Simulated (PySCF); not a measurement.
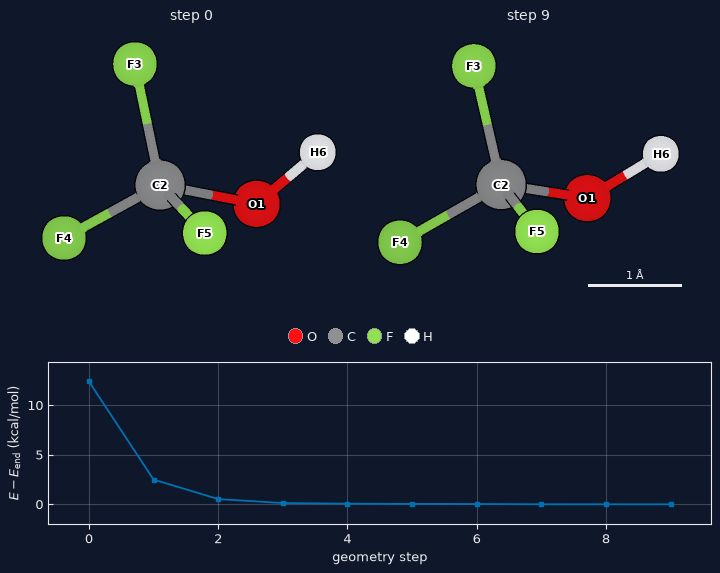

First and last geometry of a relaxation of CHF3O, with the history of the run. The picture is a ball-and-stick view, seen at a tilt.

The start comes from MMFF94s. Its atoms were then displaced at random by about 0.03 Å.

Theory: PBE0-D3(BJ)/def2-SVP geometry optimisation, gas phase (PySCF 2.14.0, density-fitted response routines). 

Read the history and describe the run.

It converged. The energy falls by 12.4 kcal/mol in 9 geometry steps. O1 moves most after the best rigid fit: 0.11 Å. Largest moves by element: O 0.11 Å, H 0.10 Å, F 0.07 Å, C 0.05 Å. Near-neighbour distances that change, for instance: O1–C2 1.486 → 1.338 Å, C2–F4 1.249 → 1.318 Å, C2–F5 1.319 → 1.337 Å, C2–F3 1.351 → 1.337 Å. Bond angles that change, for instance: C2–O1–H6 96.5° → 109.0°, O1–C2–F5 106.0° → 112.2°, F4–C2–F5 112.7° → 108.6°.

| step | E − E(0), kcal/mol |
| --- | --- |
| 0 | 0.00 |
| 1 | -9.90 |
| 2 | -11.88 |
| 3 | -12.28 |
| 4 | -12.34 |
| 5 | -12.36 |
| 6 | -12.38 |
| 7 | -12.40 |
| 8 | -12.40 |
| 9 | -12.40 |

Time and hardware: the PBE0-D3(BJ)/def2-SVP geometry optimisation behind this (6 atoms in its input) needed 14 s of wall time on one thread of Arm Neoverse V1, with a peak memory of 0.31 GiB. The host was shared, so the time is rough.
